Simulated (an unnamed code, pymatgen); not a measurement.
## Diffraction from Mg2CrFe4Sn with vacancies on the Sn site 1

```cif
data_sample
_cell_length_a 4.34338
_cell_length_b 5.73371
_cell_length_c 9.67939
_cell_angle_alpha 90.0000
_cell_angle_beta 90.0000
_cell_angle_gamma 90.0000
_space_group_name_H-M_alt 'Amm2'
_space_group_IT_number 38
loop_
_space_group_symop_operation_xyz
  'x,y,z'
  '-x,-y,z'
  '-x,y,z'
  'x,-y,z'
  'x,y+1/2,z+1/2'
  '-x,-y+1/2,z+1/2'
  '-x,y+1/2,z+1/2'
  'x,-y+1/2,z+1/2'
loop_
_atom_site_label
_atom_site_type_symbol
_atom_site_fract_x
_atom_site_fract_y
_atom_site_fract_z
_atom_site_occupancy
  Sn1 Sn 0.000000 0.500000 0.35746 1
  Fe1 Fe 0.500000 0.70668 0.92893 1
  Fe2 Fe 0.000000 0.70368 0.07358 1
  Cr1 Cr 0.500000 0.500000 0.17421 1
  Mg1 Mg 0.500000 0.500000 0.64274 1
  Mg2 Mg 0.000000 0.500000 0.81896 1
```

The structure is made up (other elements in a known structure type) and was relaxed with DFT (PBE) in that symmetry; it need not be stable.

Calculated pattern (pymatgen): kinematic powder X-ray diffraction, neutral independent atoms without anomalous dispersion, Lorentz-polarisation factor of an unpolarised beam without monochromator, isotropic B of 0.72 Å² (Sn), 0.98 Å² (Fe), 1.23 Å² (Cr) and 1.51 Å² (Mg). The library's third form-factor coefficient of Sn was corrected from 2.118 to 2.78.

Radiation: Ag Kα (mean) X-rays, λ = 0.560885 Å; lines of intensity 0.1 or more. Sites are counted in the order of the table. The series: vacancies on the Sn site 1. At x = 0.2 the mixed sites hold 0.8 Sn (multiplicity 2), and the other members scale with x.

The cell is held, so positions stay and only intensities move (strongest line of each pattern = 100).

| 2θ (°) | hkl | x = 0 | 0.02 | 0.05 | 0.2 |
| --- | --- | --- | --- | --- | --- |
| 6.52 | 011 | 32.5 | 31.8 | 30.7 | 26.1 |
| 6.64 | 002 | 13.5 | 13.3 | 13.1 | 12.5 |
| 7.40 | 100 | 5.0 | 4.7 | 4.2 | 2.2 |
| 9.87 | 111 | 24.5 | 23.6 | 22.4 | 16.4 |
| 9.95 | 102 | 0.4 | 0.3 | 0.2 | <0.1 |
| 11.23 | 020 | 0.2 | 0.2 | 0.1 | <0.1 |
| 11.45 | 013 | 5.2 | 4.9 | 4.6 | 2.9 |
| 13.06 | 022 | 26.3 | 26.3 | 26.4 | 26.9 |
| 13.31 | 004 | 12.2 | 12.1 | 11.9 | 11.2 |
| 13.46 | 120 | 2.6 | 2.4 | 2.2 | 1.3 |
| 13.65 | 113 | 33.5 | 33.2 | 32.6 | 29.9 |
| 14.84 | 200 | 41.9 | 42.0 | 42.2 | 43.0 |
| 15.03 | 122 | 100.0 | 100.0 | 100.0 | 100.0 |
| 15.25 | 104 | 51.1 | 51.4 | 51.8 | 54.1 |

Among lines that reach an intensity of 2 and stay in both lists, at x = 0.2 104 rises most in proportion (51.1 to 54.1) and 100 falls most (5.0 to 2.2). Each list is scaled to its own strongest line, so a change of that line moves all others; ratios of lines are what counts.

The same ends with neutrons of λ = 2.0775 Å (isotropic B of 1.13 Å² (Sn), 0.97 Å² (Fe), 1.42 Å² (Cr) and 1.28 Å² (Mg)), 2θ from 0° to 65°, the lines of either list (24 at most); a dash means under 0.1:

```
2θ (°)  hkl  x = 0    0.2
 24.31  011    5.2    7.3
 24.79  002   15.3   16.6
 27.67  100    0.4    0.1
 37.16  111    3.8    2.9
 37.49  102    8.2   10.4
 42.49  020    3.1    4.0
 43.36  013    0.8    0.4
 49.81  022   26.9   27.8
 50.84  004    7.9    7.5
 51.46  120    0.3    0.1
 52.22  113   19.1   19.2
 57.15  200   46.1   46.7
 57.93  122  100.0  100.0
 58.86  104   65.2   67.5
 63.02  211    1.8    2.5
 63.24  202    5.4    5.9
```

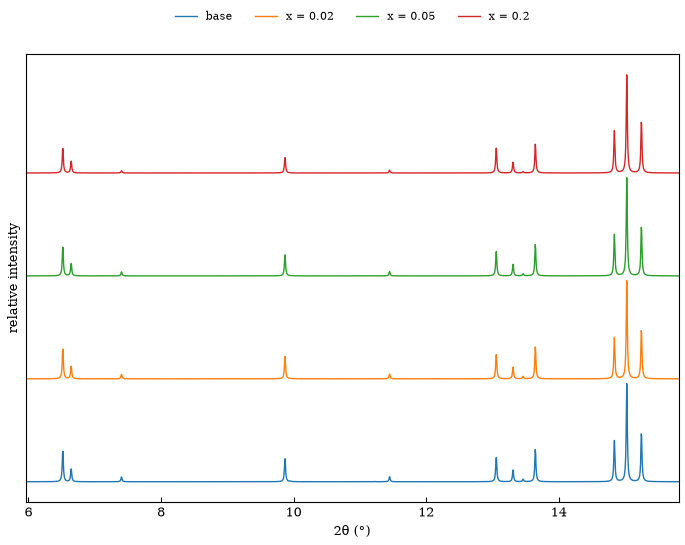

The series, stacked from the base upward.

Wall times in the study that this comes from, which may hold more runs than are used here (Mg2CrFe4Sn), all on 4 threads of Intel Xeon Platinum 8375C at 2.90GHz (Ice Lake), shared host:

| program | run | level | atoms | k-mesh | cutoff | runs | wall time |
| --- | --- | --- | --- | --- | --- | --- | --- |
| pymatgen | X-ray powder pattern | – | – | – | – | 3 | 1.3 s each |
| pymatgen | neutron powder pattern | – | – | – | – | 2 | 1.2 to 1.3 s each |
| unnamed code | cell relaxation | PBE, spin-polarised | 8 | 6×6×6 | 420 eV | 1 | 7.2 min |

[Logs are printed without paths, hosts, clocks, repeated set-up lines and the standing remarks that a program may print on its own settings, such as how far it seeks lower states.]

[A formula made up here can match a known compound.]
